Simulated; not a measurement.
## Single-point calculation, with input and output: Ca$_{2}$S$_{3}$

System: Ca$_{2}$S$_{3}$ (P-3m1, 5 atoms in the cell).
Method: DFT, PBE, dispersion d3bjatm, plane waves, PAW, no spin polarisation.

The structure was built on a prototype by a generator; it need not be a known phase. Figures and captions count atoms from 1; the log counts them from 0 in places.

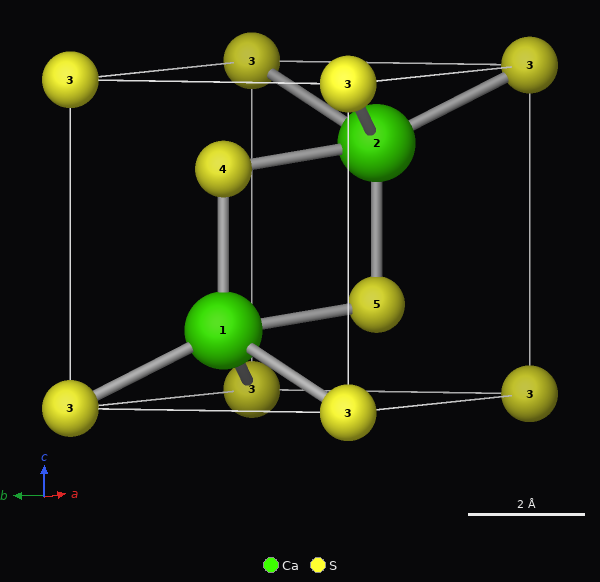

*The structure (ball-and-stick view of the cell of the calculation, seen at an oblique angle; atoms are numbered from 1 in the order of the input).*

## Summary

| quantity | value |
| --- | --- |
| outcome | converged |
| space group (tolerance 0.01 Å) | P-3m1 (164) |
| electrons treated | 38 |
| free energy | −6347.6240 eV |
| Fermi energy | 5.415 eV |
| gap on the k-point mesh | none (metallic) |
| pressure | −1.89 GPa |
| largest force (length of the vector) | 0.004 eV/Å |
| hardware | 1 thread of Intel Xeon (Granite Rapids), 192 GiB of memory available, shared host |
| wall time | 14 s |
| peak memory | 0.53 GiB |

## Remarks

Settings chosen away from the usual ones: scf.eigensolver.kind set to davidson; hamiltonian.dispersion set to d3bjatm; accuracy set to medium; basis.ecutwfc removed.

## Input
```yaml
crystal:
  lattice:
    - [4.8964855557, 0.0, 0.0]
    - [-2.4482427779, 4.2404808805, 0.0]
    - [0.0, 0.0, 5.7280344484]
  atoms:
    - { symbol: Ca, position: [0.3333333333, 0.6666666667, 0.2224235371] }
    - { symbol: Ca, position: [0.6666666667, 0.3333333333, 0.7775764629] }
    - { symbol: S, position: [0.0, 0.0, 0.0] }
    - { symbol: S, position: [0.3333333333, 0.6666666667, 0.7132818085] }
    - { symbol: S, position: [0.6666666667, 0.3333333333, 0.2867181915] }
kpoints:
  mp_grid: { grid: [12, 12, 8] }
hamiltonian:
  xc: pbe
  dispersion: d3bjatm
scf:
  occupations: { method: gaussian, width: 0.1 }
  eigensolver: { kind: davidson }
output:
  forces: true
  eigenvalues: true
  stress: true
accuracy: medium
```

Launched with:
```bash
dft run input.yaml --threads 1 --pin off --max-ram 2560MiB --backend cpu --events-out ev --progress --plain --runs-dir out
```

## What the program printed
```
Engine: dft, x86_64-unknown-linux-gnu
Pseudopotentials: kind: paw
Pseudopotential: Ca, paw, valence charge 10, recommended cutoff 420 eV (normal), Ca.paw
Pseudopotential: S, paw, valence charge 6, recommended cutoff 420 eV (normal), S.paw
Functional definition: PBE
  parameter kappa = 0.804
  parameter beta = 0.06672455060314922
  exchange = pbe_x(kappa = kappa, mu = beta*pi^2/3)
  correlation = pbe_c(beta = beta)
Crystal: 5 atoms, lattice volume = 118.934 Å³
Basis set: ecut = 420 eV, 2317 PW (Γ), exchange–correlation on 72×72×80 points (8 copies of the dense FFT grid, shifted against one another)
Bands: 24, of which v1, the nominal top of the filled ones, is band 19 counted from 1 (18 counted from 0)
Symmetry: 12 space group operations
Space group: P-3m1 (ITA 164), of the structure as read, at distance tolerance 4.9e-5 Å
k-points: 131 of 1152
Non-local potential: Ca, projectors of the file, l = 0: 3, l = 1: 2, l = 2: 2
Non-local potential: S, projectors of the file, l = 0: 2, l = 1: 2, l = 2: 2
PAW form: soft (Blöchl's): semilocal exchange-correlation on the pseudo side does not see the compensation charge
PAW one-centre angular grid: Ca, 110 points (default); XC on 64 Gauss nodes
PAW one-centre angular grid: S, 110 points (default); XC on 64 Gauss nodes
Initial density: superposition of atomic densities (neutral atoms: chi_scale 0, normalization atom), corrected by the library's trained network
Initial wavefunctions: pseudopotential atomic-orbital guess
Functional: x = pbe(κ = 0.804, μ = 0.2195149727645171), c = pbe(β = 0.06672455060314922)
SCF iter   1: F=—  HF=-6347.621068 eV  |F-HF|=—  |Δ(HF+E_count)|=         —  Δρ=1.59e-3  dr2=2.81e-3  ethr=1.77e-3  ⟨swp⟩=16.8  Hψ=18976  notcnv=10
preconditioner: auto → LDOS  [metal: Δε(μ)=0.006 eV  Ē_g=8.077 eV  σ=0.100 eV  W_gap=0.03  n_scr=22 (ndim 8)  ℏωp=16.0 eV  f_vac=0.040  D(μ)=7.55/eV (n_scr^D=84)  β→1.0]
SCF iter   2: F=—  HF=-6347.624262 eV  |F-HF|=—  |Δ(HF+E_count)|=   3.19e-3  Δρ=9.08e-4  dr2=1.18e-3  ethr=7.39e-6  ⟨swp⟩=5.0  Hψ=10264  notcnv=0  defer=12
SCF iter   3: F=—  HF=-6347.623996 eV  |F-HF|=—  |Δ(HF+E_count)|=   2.66e-4  Δρ=2.24e-4  dr2=1.19e-4  ethr=3.12e-6  ⟨swp⟩=3.0  Hψ=7062  notcnv=0  defer=3
SCF iter   4: F=—  HF=-6347.624005 eV  |F-HF|=—  |Δ(HF+E_count)|=   8.96e-6  Δρ=1.15e-4  dr2=3.48e-5  ethr=3.12e-7  ⟨swp⟩=3.7  Hψ=7043  notcnv=0  defer=3
SCF iter   5: F=—  HF=-6347.623956 eV  |F-HF|=—  |Δ(HF+E_count)|=   4.82e-5  Δρ=6.71e-5  dr2=1.38e-5  ethr=9.15e-8  ⟨swp⟩=3.0  Hψ=6563  notcnv=0  defer=3
SCF iter   6: F=—  HF=-6347.623956 eV  |F-HF|=—  |Δ(HF+E_count)|=   7.49e-7  Δρ=4.01e-5  dr2=5.88e-6  ethr=3.64e-8  ⟨swp⟩=2.6  Hψ=5848  notcnv=0  defer=2
SCF iter   7: F=—  HF=-6347.623955 eV  |F-HF|=—  |Δ(HF+E_count)|=   6.85e-7  Δρ=1.91e-5  dr2=1.11e-6  ethr=1.55e-8  ⟨swp⟩=3.4  Hψ=6145  notcnv=0  defer=1
SCF iter   8: F=—  HF=-6347.623955 eV  |F-HF|=—  |Δ(HF+E_count)|=   1.62e-7  Δρ=7.55e-6  dr2=1.18e-7  ethr=2.93e-9  ⟨swp⟩=3.2  Hψ=6316  notcnv=0
iter 9 solved again at ethr=1.34e-11 eV; its pass at ethr=3.10e-10 eV (dr2=5.09e-9 eV) is discarded
SCF iter   9: F=-6347.623955 eV  HF=-6347.623955 eV  |F-HF|=9.99e-10  |Δ(HF+E_count)|=   1.17e-8  Δρ=2.60e-6  dr2=5.08e-9  ethr=1.34e-11  ⟨swp⟩=3.5  Hψ=15039  notcnv=0
SCF 1 converged in 9 iterations: F = -6347.623955 eV  dr2 = 5.08e-9
  Residual-converged pass: ⟨swp⟩=2.7  Hψ=5659  notcnv=0  max |occ|·‖R‖ = 6.6e-6 eV (tolerance 6.7e-6 eV)  dr2=5.14e-9  dr2_onsite=4.49e-10  max |Δocc| = 1.9e-9
  greatest PAW one-centre occupation: 0.995 electrons in one spin orbital (limit 2), on the Ca atom at site 1 (counted from 0), in its partial waves of l = 0
```

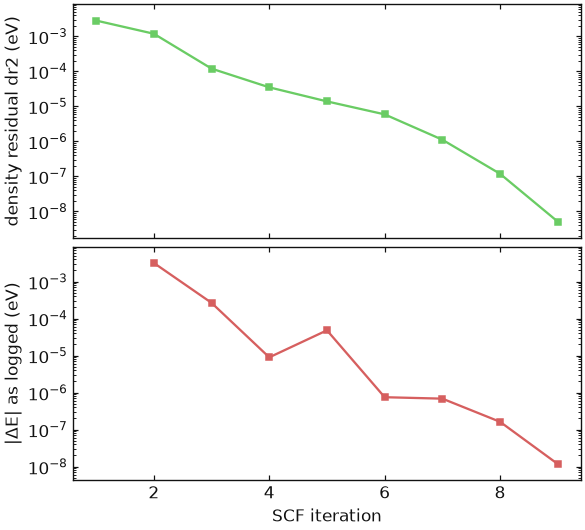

*Convergence of the self-consistent field: density residual dr2 and size of the energy change against the SCF iteration.*

The residual falls at every step.

```
SCF converged after 9 iterations
Free energy (F): -6347.623955 eV
Harris-Foulkes:  -6347.623955 eV  (|F-HF|=9.99e-10)
Internal energy: -6347.585970 eV  (E = F + TS)
E sigma→0 (E₀):  -6347.604962 eV
Entropy (-TS):   -0.037985 eV (-7.597 meV/atom)
Fermi energy:    5.415316 eV
--- Per-component energies (eV) ---
  E_band       = -295.029255
  E_kinetic    = 875.133209
  E_local      = -1901.423516  (includes V_loc(G=0)·N_el)
  E_nonlocal   = 212.595194
  E_hartree    = 633.659771
  E_xc         = -566.117891
  E_vxc        = -604.995390  (∫ρ·V_xc dr)
  E_paw        = -3517.322386  (= ΣΔE_a)
  E_vpaw       = -143.657762  (= ΣTr[D̂ρ^β])
  E_aug_tail   = -0.000007  (compensation charges beyond the density's cutoff)
  E_ewald      = -2082.647620
  E_disp       = -1.462724  (pairwise vdW)
  E_smearing   = -0.037985  (= −TS)
  E_closure    = 0.000000  (closes the sum)
  Σ components = -6347.623955   (vs F -6347.623955, Δ=0.00e0)
--- Forces (eV/Å), atoms counted from 1 ---
  atom   1  Ca    -0.00000000    -0.00000000     0.00395178
  atom   2  Ca     0.00000000     0.00000000    -0.00395178
  atom   3  S     -0.00000000    -0.00000000     0.00000000
  atom   4  S     -0.00000000    -0.00000000    -0.00284988
  atom   5  S      0.00000000     0.00000000     0.00284988
  max |Σ_I F_I| component: 1.85e-17 eV/Å
--- Stress (GPa, compression-positive) ---
       -1.892911       0.000000       0.000000
        0.000000      -1.892911      -0.000000
        0.000000      -0.000000      -1.898773
  P = ⅓ Tr σ = -1.8949 GPa (-18.949 kbar)
--- Band table (eV; the first three rows and the last of 131) ---
  k-point 0: bands = ["-34.1731", "-34.1590", "-15.2560", "-15.2171", "-15.2171", "-15.1747", "-15.1747", "-15.1536", "-6.7877", "-5.6126", "-5.0459", "2.8144", "2.8144", "3.3506", "3.4905", "3.4905", "3.8814", "5.1851", "5.4229", "5.4229", "8.8356", "8.8356", "9.9225", "10.1944"]
  k-point 1: bands = ["-34.1728", "-34.1593", "-15.2538", "-15.2160", "-15.2160", "-15.1758", "-15.1758", "-15.1587", "-6.7564", "-5.6537", "-5.0086", "2.7832", "2.7832", "3.2946", "3.5410", "3.5410", "3.8543", "5.0043", "5.3549", "5.3549", "8.9774", "8.9774", "10.0533", "10.5099"]
  k-point 2: bands = ["-34.1718", "-34.1602", "-15.2472", "-15.2128", "-15.2128", "-15.1788", "-15.1788", "-15.1725", "-6.6732", "-5.7507", "-4.9276", "2.7194", "2.7194", "3.1631", "3.6575", "3.6575", "3.7923", "4.6235", "5.1945", "5.1945", "9.3453", "9.3453", "10.3696", "11.0983"]
  k-point 130: bands = ["-34.1653", "-34.1653", "-15.2750", "-15.2750", "-15.2332", "-15.1875", "-15.1547", "-15.1547", "-5.8090", "-5.6321", "-5.6321", "1.8223", "1.8223", "2.5427", "4.0808", "4.0808", "4.5096", "5.0765", "5.1998", "5.1998", "9.7968", "10.1345", "10.5847", "10.8537"]
```

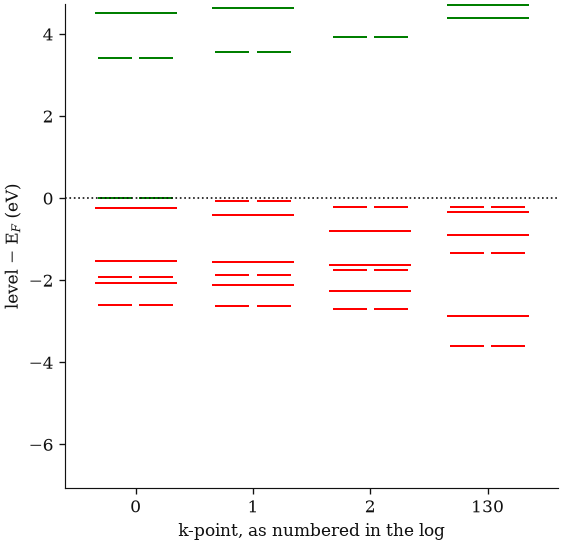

*Kohn–Sham levels near the Fermi level (dotted) at the few k-points that the log prints; levels within 0.02 eV of each other stand side by side.*

The system is metallic on the full mesh.
